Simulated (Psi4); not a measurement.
# Run report: C2H3Sn, property calculation

The run: property calculation of C2H3Sn, multiplicity 2. Method and program: HF/def2-SVPD, UHF (Psi4 1.11).

A bond length was changed on purpose from its optimised value. The run did not end well.

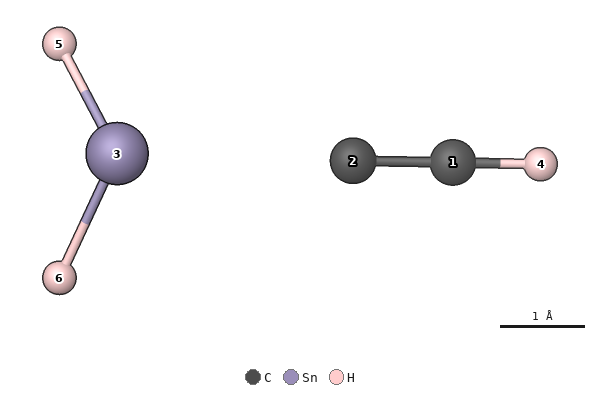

The structure as given in the input (ball-and-stick view, seen on its broad side; atoms are numbered from 1 in the order of the input). Sticks mark near contacts.

Input (input.in):
```
memory 1.6 GB

molecule molecule1 {
  0 2
  C     -0.700906    -2.592135    -0.303143
  C     -0.356206    -1.442235    -0.158643
  Sn     0.721100     1.225200     0.300000
  H     -1.023806    -3.599235    -0.438943
  H      0.813900     2.019800    -1.216100
  H     -0.335600     2.038000     1.377700
}

set basis def2-SVPD
set reference uhf
set scf_type pk
set d_convergence 1e-06
set maxiter 100
set mom_start 5

e_tot, wfn = energy("scf", return_wfn=True)
oeprop(wfn, "QUADRUPOLE", "MAYER_INDICES", title="SCF")
print_variables()
```

Command:
```bash
psi4 -i input.in -o input.out -n 1
```

Log:
```
Psi4 1.11 release

   => Loading Basis Set <=

    Name: DEF2-SVPD
    Role: ORBITAL
    Keyword: BASIS

    !!!  WARNING: ECP capability is in beta. Please check occupations closely.  !!!

         ---------------------------------------------------------
                                   SCF
                              UHF Reference
                        1 Threads,   1525 MiB Core
         ---------------------------------------------------------

  ==> Geometry <==

    Molecular point group: c1
    Full point group: C1

    Geometry (in Angstrom), charge = 0, multiplicity = 2:

       Center              X                  Y                   Z               Mass
    ------------   -----------------  -----------------  -----------------  -----------------
         C           -1.199296483030    -3.265631239238    -0.508346855056    12.000000000000
         C           -0.854596483030    -2.115731239238    -0.363846855056    12.000000000000
         SN           0.222709516970     0.551703760762     0.094796144944   119.902201630000
         H           -1.522196483030    -4.272731239238    -0.644146855056     1.007825032230
         H            0.315509516970     1.346303760762    -1.421303855056     1.007825032230
         H           -0.833990483030     1.364503760762     1.172496144944     1.007825032230

  Running in c1 symmetry.

  Rotational constants: A =      3.14180  B =      0.06000  C =      0.05942 [cm^-1]
  Rotational constants: A =  94188.83732  B =   1798.86324  C =   1781.44548 [MHz]
  Nuclear repulsion =   80.217003883100759

  Charge       = 0
  Multiplicity = 2
  Electrons    = 37
  Nalpha       = 19
  Nbeta        = 18

  ==> Algorithm <==

  SCF Algorithm Type is PK.
  DIIS enabled.
  MOM enabled.
  Fractional occupation disabled.
  Guess Type is SAD.
  Energy threshold   = 1.00e-06
  Density threshold  = 1.00e-06
  Integral threshold = 1.00e-12

  ==> Primary Basis <==

  Basis Set: DEF2-SVPD
    Blend: DEF2-SVPD
    Number of shells: 40
    Number of basis functions: 96
    Number of Cartesian functions: 103
    Spherical Harmonics?: true
    Max angular momentum: 2

  Core potential: DEF2-SVPD
    Number of shells: 4
    Number of ECP primitives: 18
    Number of ECP core electrons: 28
    Max angular momentum: 3

  ==> Integral Setup <==

  Using in-core PK algorithm.
   Calculation information:
      Number of atoms:                   6
      Number of AO shells:              40
      Number of primitives:             71
      Number of atomic orbitals:       103
      Number of basis functions:        96

      Integral cutoff                 1.00e-12
      Number of threads:                 1

  Performing in-core PK
  Using 21682992 doubles for integral storage.
  We computed 304990 shell quartets total.
  Whereas there are 336610 unique shell quartets.

  ==> DiskJK: Disk-Based J/K Matrices <==

    J tasked:                  Yes
    K tasked:                  Yes
    wK tasked:                  No
    Memory [MiB]:             1144
    Schwarz Cutoff:          1E-12

  Minimum eigenvalue in the overlap matrix is 5.7410357239E-05.
  Reciprocal condition number of the overlap matrix is 9.4534664589E-06.
    Using symmetric orthogonalization.

  ==> Pre-Iterations <==

  SCF Guess: Superposition of Atomic Densities via on-the-fly atomic UHF (no occupation information).

   -------------------------
    Irrep   Nso     Nmo
   -------------------------
     A         96      96
   -------------------------
    Total      96      96
   -------------------------

  ==> Iterations <==

                        Total Energy        Delta E     RMS |[F,P]|

   @UHF iter SAD:  -288.38908809099883   -2.88389e+02   0.00000e+00
   @UHF iter   1:  -290.50822540273577   -2.11914e+00   3.73943e-03 ADIIS/DIIS
   @UHF iter   2:  -290.56993208129404   -6.17067e-02   1.81169e-03 ADIIS/DIIS
   @UHF iter   3:  -290.58638653393422   -1.64545e-02   5.11710e-04 ADIIS/DIIS
   @UHF iter   4:  -290.58803001162084   -1.64348e-03   1.68204e-04 ADIIS/DIIS
   @UHF iter   5:  -290.58854658767831   -5.16576e-04   7.36302e-05 DIIS/MOM
   @UHF iter   6:  -290.58869085747733   -1.44270e-04   4.84961e-05 DIIS/MOM
   @UHF iter   7:  -290.58879283299103   -1.01976e-04   3.77907e-05 DIIS/MOM
   @UHF iter   8:  -290.58887660253981   -8.37695e-05   3.55100e-05 DIIS/MOM
   @UHF iter   9:  -290.58892808678127   -5.14842e-05   3.55367e-05 DIIS/MOM
[... 81 lines of further cycles ...]
   @UHF iter  91:  -290.35995615876618   -1.14819e+01   3.07782e-03 ADIIS/DIIS/MOM
   @UHF iter  92:  -278.86121523595693    1.14987e+01   9.35872e-03 ADIIS/DIIS/MOM
   @UHF iter  93:  -290.35812736470734   -1.14969e+01   3.12344e-03 ADIIS/DIIS/MOM
   @UHF iter  94:  -290.35303450765844    5.09286e-03   3.16611e-03 ADIIS/DIIS/MOM
   @UHF iter  95:  -290.33671216058610    1.63223e-02   1.16923e-03 ADIIS/DIIS/MOM
   @UHF iter  96:  -290.58539029054197   -2.48678e-01   1.47477e-04 ADIIS/DIIS/MOM
   @UHF iter  97:  -290.58707429877035   -1.68401e-03   8.31805e-05 DIIS/MOM
   @UHF iter  98:  -290.58888653940306   -1.81224e-03   1.49342e-04 ADIIS/DIIS/MOM
   @UHF iter  99:  -290.58669866249909    2.18788e-03   1.22128e-04 ADIIS/DIIS/MOM
   @UHF iter 100:  -290.58721269504974   -5.14033e-04   7.38697e-05 DIIS/MOM

PsiException: Could not converge SCF iterations in 100 iterations.

  Failed to converge.

psi4.driver.p4util.exceptions.SCFConvergenceError: Could not converge SCF iterations in 100 iterations.

Printing out the relevant lines from the Psithon --> Python processed input file:
    core.set_global_option("REFERENCE", "uhf")
    core.set_global_option("SCF_TYPE", "pk")
    core.set_global_option("D_CONVERGENCE", 1e-06)
    core.set_global_option("MAXITER", 100)
    core.set_global_option("MOM_START", 5)
--> e_tot, wfn = energy("scf", return_wfn=True)
    oeprop(wfn, "QUADRUPOLE", "MAYER_INDICES", title="SCF")
    print_variables()

!-------------------------------------------------------!
!                                                       !
!  Could not converge SCF iterations in 100 iterations. !
!                                                       !
!-------------------------------------------------------!

    Psi4 run time: 0:00:04.70
```

What the run reported:

- outcome: not converged
- hardware: 1 thread of AMD EPYC (Zen 5), 16 GiB of memory available, shared host
- wall time: 5.4 s
- peak memory: 0.35 GiB

Diagnosis:

The run did not converge: “Could not converge SCF iterations in 100 iterations.” Its last values aren't those of a finished run. Also noted for this run: occupations held by overlap or a lasting level shift; may not be the lowest state.
